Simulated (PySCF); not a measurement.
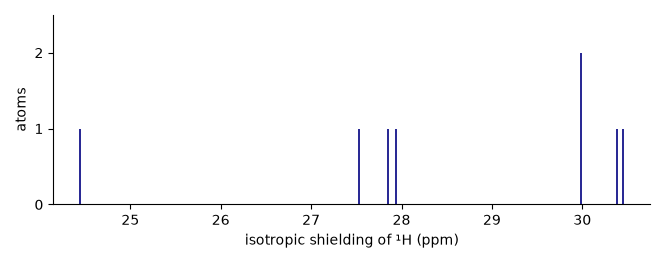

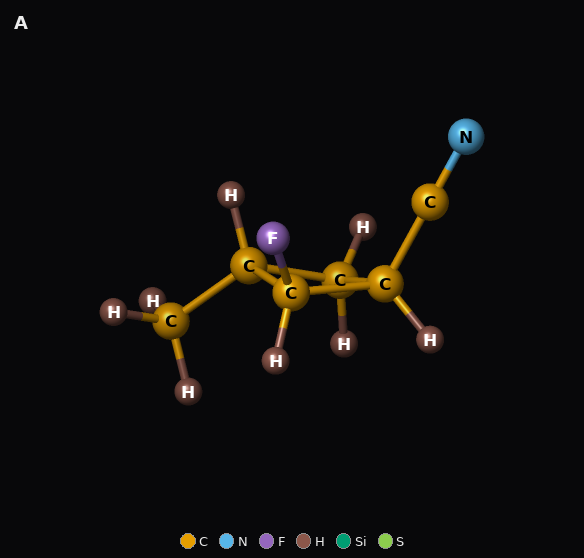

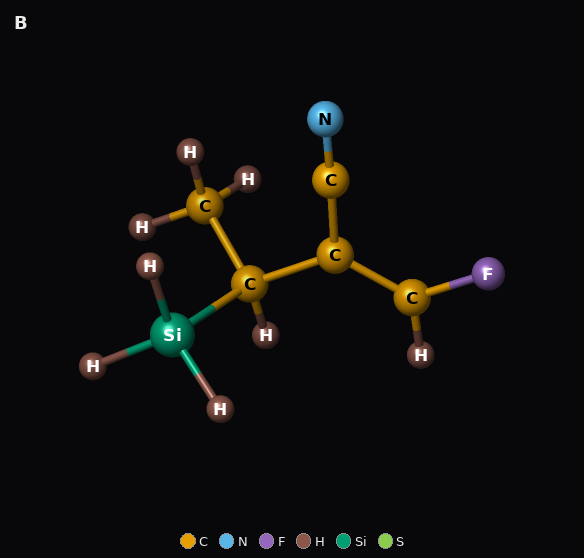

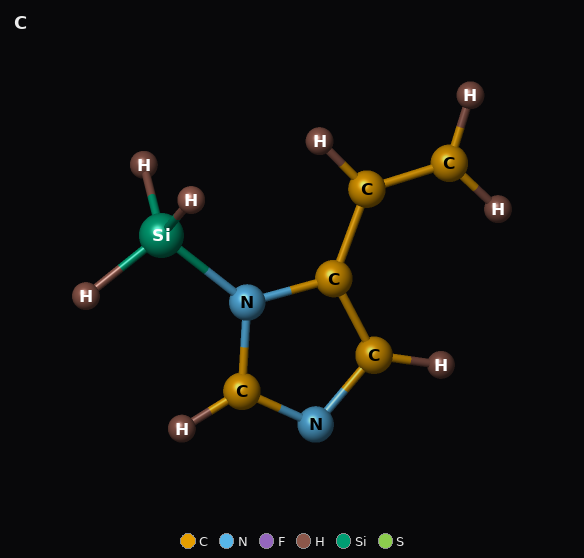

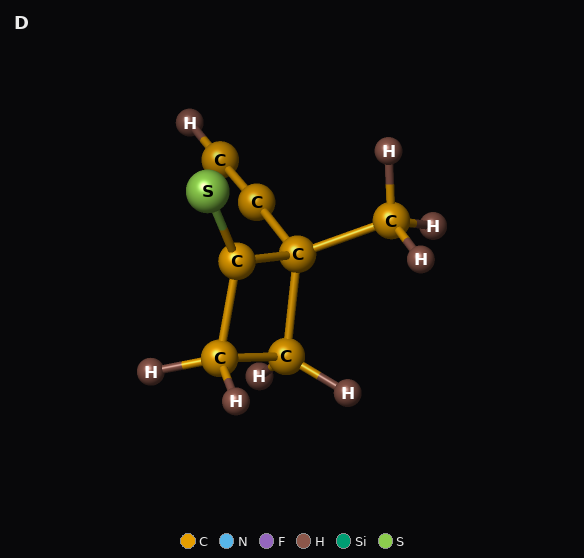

The sticks are computed shieldings of one of the molecules, for one fixed geometry (GFN2-xTB) with near-equal lines merged to their mean. Low shielding means a high chemical shift. Method: GIAO PBE0/pcSseg-1 NMR shielding, non-relativistic, gas phase (PySCF 2.14.0).

Match the spectrum to a structure.

Answer. B, `C[C@H]([SiH3])/C(C#N)=C/F`. Its 8 H atoms give lines at 24.45, 27.53, 27.85, 27.94, 29.99 (2 atoms), 30.38, 30.45 ppm.

The geometry is semi-empirical. Around Si such bond lengths and angles can be off by a tenth of an ångström or more and by several degrees, and values that hang on the shape move with them.

Time and hardware: 4 timed runs behind this (PBE0/pcSseg-1 NMR shielding; inputs of 16 atoms) needed 27 to 49 s of wall time each, on one thread of various Arm Neoverse processors. The hosts were shared with other jobs.
